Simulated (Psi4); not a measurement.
# BHLYP/def2-SVP (core potential) run of C3H7I (1-iodopropane)

Aim: the energy change on altering one bond length of C3H7I (1-iodopropane) at BHLYP/def2-SVP (core potential), from 2 runs. 

The results are computed with Psi4 1.11.

1 further run of the same task is left out (set aside as unsound or not needed).

### 1 Starting point

The species is C3H7I (11 atoms), meant as a singlet with charge 0. As SMILES, `CCCI`. The coordinates come from a PBE0-D4/def2-TZVP relaxation. This is one conformer, not always the lowest.

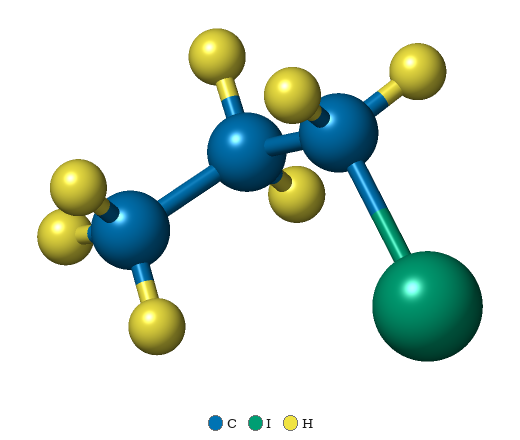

The structure, seen from a chosen angle (carbon blue, iodine teal, hydrogen yellow).

### 2 Energy and forces at BHLYP/def2-SVP (core potential)

File c3h7i.json:

```json
{
 "schema_name": "qcschema_input",
 "schema_version": 1,
 "molecule": {
  "schema_name": "qcschema_molecule",
  "schema_version": 2,
  "symbols": ["C", "C", "C", "I", "H", "H", "H", "H", "H", "H", "H"],
  "geometry": [-0.23659371, 2.4556991, -0.25227844, 0.49813181, -0.18160268, -1.10057649, 0.25208947, -2.18357854, 0.91878484, -3.59652676, -2.83099871, 2.06773833, 0.07029781, 3.82631746, -1.76311447, -2.22760916, 2.5363904, 0.2849707, 0.8825021, 3.05077386, 1.37987802, -0.60112188, -0.73548141, -2.76107884, 2.4874465, -0.18878364, -1.69149385, 1.2364478, -1.67316351, 2.65279753, 0.90498984, -4.02436076, 0.27986844],
  "molecular_charge": 0,
  "molecular_multiplicity": 1,
  "fix_symmetry": "c1"
 },
 "driver": "gradient",
 "model": {
  "method": "bhhlyp",
  "basis": "def2-SVP"
 },
 "keywords": {
  "puream": true,
  "e_convergence": 1e-09,
  "d_convergence": 1e-08,
  "scf_type": "pk",
  "dft_radial_points": 99,
  "dft_spherical_points": 590,
  "scf_properties": ["MULLIKEN_CHARGES", "LOWDIN_CHARGES", "QUADRUPOLE"]
 }
}
```

Launch:

```console
$ psi4 --qcschema c3h7i.json -n 1 --memory 1600MB
```

stdout:

```text
[...]
    !!!  WARNING: ECP capability is in beta. Please check occupations closely.  !!!
[...]
  Running in c1 symmetry.
[...]
  Nuclear repulsion =  189.033418177792129
[...]
  Multiplicity = 1
[...]
  Nalpha       = 25
  Nbeta        = 25
[...]
    Number of basis functions: 103
[...]
   @RKS iter   1:  -415.75075593913209   -3.12968e+00   6.54493e-03 ADIIS/DIIS
[...]
   @RKS iter  12:  -416.01924448868795   -1.64846e-12   2.62371e-09 DIIS
[...]
    Orbital Energies [Eh]
    ---------------------
    Doubly Occupied:
       1A    -10.642207     2A    -10.605422     3A    -10.587679
       4A     -7.172848     5A     -5.135337     6A     -5.121900
       7A     -5.121694     8A     -2.050653     9A     -2.045899
      10A     -2.045706    11A     -2.033548    12A     -2.033543
      13A     -0.915315    14A     -0.813692    15A     -0.741552
      16A     -0.668204    17A     -0.544534    18A     -0.533610
      19A     -0.491678    20A     -0.439291    21A     -0.429059
      22A     -0.417930    23A     -0.373450    24A     -0.297650
      25A     -0.295636
[...]
  @RKS Final Energy:  -416.01924448868795
   => Energetics <=
    Nuclear Repulsion Energy =            189.0334181777921287
    One-Electron Energy =               -1051.7562316562216438
    Two-Electron Energy =                 468.0968014351557827
    DFT Exchange-Correlation Energy =     -21.3932324454141884
    Empirical Dispersion Energy =           0.0000000000000000
    VV10 Nonlocal Energy =                  0.0000000000000000
    Total Energy =                       -416.0192444886879457
[...]
 Multipole Moments:
 ------------------------------------------------------------------------------------
     Multipole            Electronic (a.u.)      Nuclear  (a.u.)        Total (a.u.)
 ------------------------------------------------------------------------------------
 L = 1.  Multiply by 2.5417464519 to convert [e a0] to [Debye]
 Dipole X            :        -46.8637465           47.5640787            0.7003322
 Dipole Y            :        -36.8950053           37.1044949            0.2094897
 Dipole Z            :         27.4335337          -27.7135008           -0.2799671
 Magnitude           :                                                    0.7827725
 L = 2.  Multiply by 1.3450342976 to convert [e a0^2] to [Debye ang]
 Quadrupole XX       :       -276.4053720          244.0867407          -32.3186313
 Quadrupole XY       :       -160.3477369          160.6770073            0.3292704
[...]
  Mulliken Charges: (a.u.)
   Center  Symbol    Alpha    Beta     Spin     Total
       1     C     3.01289  3.01289  0.00000 -0.02579
       2     C     3.01607  3.01607  0.00000 -0.03215
       3     C     3.09390  3.09390  0.00000 -0.18780
       4     I    12.53626 12.53626  0.00000 -0.07252
       5     H     0.48607  0.48607  0.00000  0.02785
       6     H     0.47968  0.47968  0.00000  0.04064
       7     H     0.48991  0.48991  0.00000  0.02017
       8     H     0.48191  0.48191  0.00000  0.03617
       9     H     0.48561  0.48561  0.00000  0.02879
      10     H     0.45973  0.45973  0.00000  0.08054
      11     H     0.45795  0.45795  0.00000  0.08409
[...]
  -Total Gradient:
     Atom            X                  Y                   Z
    ------   -----------------  -----------------  -----------------
       1       -0.000058954824    -0.000286195495     0.000627224883
       2       -0.001577739120    -0.000790340647     0.000206340915
       3       -0.002239165039     0.000089134854     0.000636731441
       4        0.005939655269     0.002302645491    -0.002443352904
       5       -0.000142676071    -0.000621821726     0.000530588607
       6        0.000195829542    -0.000550136216     0.000029936889
       7       -0.000365760779    -0.000399884883    -0.000463708674
       8       -0.000034778718     0.000069065720     0.000393601706
       9        0.000112014381    -0.000079317391     0.000199172617
      10       -0.000913286319     0.000123205507     0.000104973216
      11       -0.000918109839     0.000136392339     0.000179925025
[...]
```

Run time: 26 s. Hardware: 1 thread of Intel Xeon 6975P-C (Granite Rapids), shared host; peak memory 0.73 GiB.

### 3 The distorted shape at the same level

File input.dat:

```
memory 1600 mb

molecule molecule1 {
  0 1
  C     -0.228854     1.591741    -0.032066
  C      0.159946     0.196141    -0.480966
  C      0.029746    -0.863259     0.587634
  I     -2.006854    -1.205859     1.195634
  H     -0.066454     2.317041    -0.831566
  H     -1.282454     1.634441     0.252234
  H      0.363346     1.906641     0.831634
  H     -0.421754    -0.096959    -1.359666
  H      1.212646     0.192341    -0.793666
  H      0.550646    -0.593159     1.505234
  H      0.478900    -2.129600     0.148100
  symmetry c1
}

set basis def2-SVP
set reference rks
set puream true
set e_convergence 1e-09
set d_convergence 1e-08
set scf_type pk
set dft_radial_points 99
set dft_spherical_points 590

result, w = gradient('bhhlyp', return_wfn=True)
oeprop(w, 'LOWDIN_CHARGES', 'DIPOLE', 'WIBERG_LOWDIN_INDICES')
```

Launch:

```console
$ psi4 -n 1 input.dat output.dat
```

output.dat (excerpt; [...] marks lines left out):

```text
[...]
  Running in c1 symmetry.
[...]
  Nuclear repulsion =  187.662966640516117
[...]
  Multiplicity = 1
[...]
  Nalpha       = 25
  Nbeta        = 25
[...]
    Number of basis functions: 103
[...]
   @RKS iter   1:  -415.69756640520654   -3.21090e+00   6.62825e-03 ADIIS/DIIS
[...]
   @RKS iter  12:  -415.97957150486008   -2.27374e-12   2.98978e-09 DIIS
[...]
    Orbital Energies [Eh]
    ---------------------
    Doubly Occupied:
       1A    -10.667813     2A    -10.607548     3A    -10.590153
       4A     -7.174602     5A     -5.137235     6A     -5.123567
       7A     -5.123371     8A     -2.052530     9A     -2.047702
      10A     -2.047516    11A     -2.035155    12A     -2.035149
      13A     -0.912406    14A     -0.807982    15A     -0.740133
      16A     -0.660051    17A     -0.538933    18A     -0.513774
      19A     -0.488591    20A     -0.440441    21A     -0.423291
      22A     -0.408611    23A     -0.371531    24A     -0.298747
      25A     -0.293487
[...]
  @RKS Final Energy:  -415.97957150486008
   => Energetics <=
    Nuclear Repulsion Energy =            187.6629666405161174
    One-Electron Energy =               -1049.0052548238297732
    Two-Electron Energy =                 466.7077248770370943
    DFT Exchange-Correlation Energy =     -21.3450081985834501
    Empirical Dispersion Energy =           0.0000000000000000
    VV10 Nonlocal Energy =                  0.0000000000000000
    Total Energy =                       -415.9795715048600755
[...]
  -Total Gradient:
     Atom            X                  Y                   Z
    ------   -----------------  -----------------  -----------------
       1        0.000767067636    -0.000046879411    -0.001626081843
       2       -0.003733340608     0.004510403726     0.003514744797
       3       -0.024877278605     0.077580414625     0.028220999250
       4        0.003886496566     0.002154602133    -0.001723638962
       5       -0.000391009028    -0.000147434491     0.000785427842
       6        0.000147730414    -0.000741147261     0.000060077877
       7       -0.000334016761    -0.000610734693    -0.000449144450
       8       -0.000154168898    -0.000184136080     0.000162853061
       9        0.000586099002    -0.000228369118     0.000081597887
      10       -0.002992671011     0.004800147641     0.000976820603
      11        0.027091959845    -0.087094140719    -0.030001518901
[...]
```

Wall time 26 s (1 thread of Intel Xeon 6975P-C (Granite Rapids), shared host); peak memory 0.72 GiB.

### 4 Results

At BHLYP/def2-SVP (core potential):

| quantity | value |
| --- | --- |
| first shape: total energy | -416.01924 Eh |
| first shape: dipole moment | 1.99 D |
| first shape: HOMO energy | -8.04 eV |
| first shape: LUMO energy | 0.59 eV |
| first shape: HOMO–LUMO gap | 8.63 eV |
| first shape: largest force on an atom | 0.351 eV/Å |
| distorted shape: total energy | -415.97957 Eh |
| distorted shape: dipole moment | 1.88 D |
| distorted shape: HOMO energy | -7.99 eV |
| distorted shape: LUMO energy | 0.45 eV |
| distorted shape: HOMO–LUMO gap | 8.43 eV |
| distorted shape: largest force on an atom | 4.937 eV/Å |
| energy change with the C3–H11 bond stretched from 1.087 to 1.414 Å | 1.080 eV |

With the C3–H11 bond stretched from 1.087 to 1.414 Å the energy rises by 1.08 eV (25 kcal/mol). The first shape isn't relaxed at this level, so the change isn't measured from a minimum. The largest force (first shape) is 0.35 eV/Å: the shape isn't a stationary point for this species at this level.
